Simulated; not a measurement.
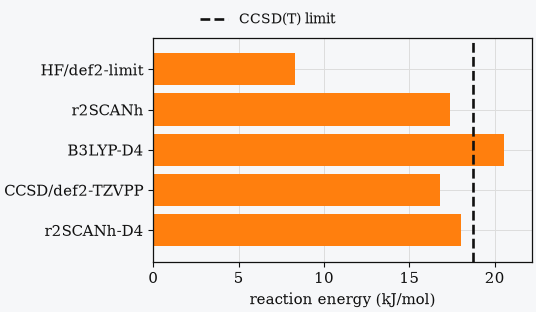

Electronic reaction energy of GeSiH₅O₂Cl ([OH][GeH2][SiH](O)Cl) + SiH₄ ([SiH4]) → Si₂H₅OCl (O[SiH]([SiH3])Cl) + GeH₄O ([OH][GeH3]) (SMILES in brackets) at several levels (functionals in def2-TZVPP unless a basis is named), isolated molecules at PBE0-D4 triple-zeta geometries, minima by their frequencies, no zero-point or thermal terms. The line is frozen-core CCSD(T) at the basis limit (MP2 extrapolated from triple and quadruple zeta, plus CCSD(T) less MP2 in a smaller set). No dispersion term is added to r2SCANh. The distance of CCSD/def2-TZVPP to the limit includes basis error.

Question: Which level comes closest to the line (CCSD(T) limit), and which misses most?

Answer: Closest r2SCANh-D4 (18.0 kJ/mol), against 18.7 kJ/mol; farthest HF/def2-limit (8.3 kJ/mol).

Question: Give the values.

Answer:
```tsv
level	kJ/mol	less CCSD(T) limit
HF/def2-limit	8.3	−10.4
r2SCANh	17.4	−1.3
B3LYP-D4	20.5	1.8
CCSD/def2-TZVPP	16.8	−1.9
r2SCANh-D4	18.0	−0.7
CCSD(T) limit	18.7	0.0
```

Caveats: no scalar relativity up to krypton; outer-core shells are correlated without core-valence functions, which makes the correlated values less sure; one conformer of each flexible molecule.
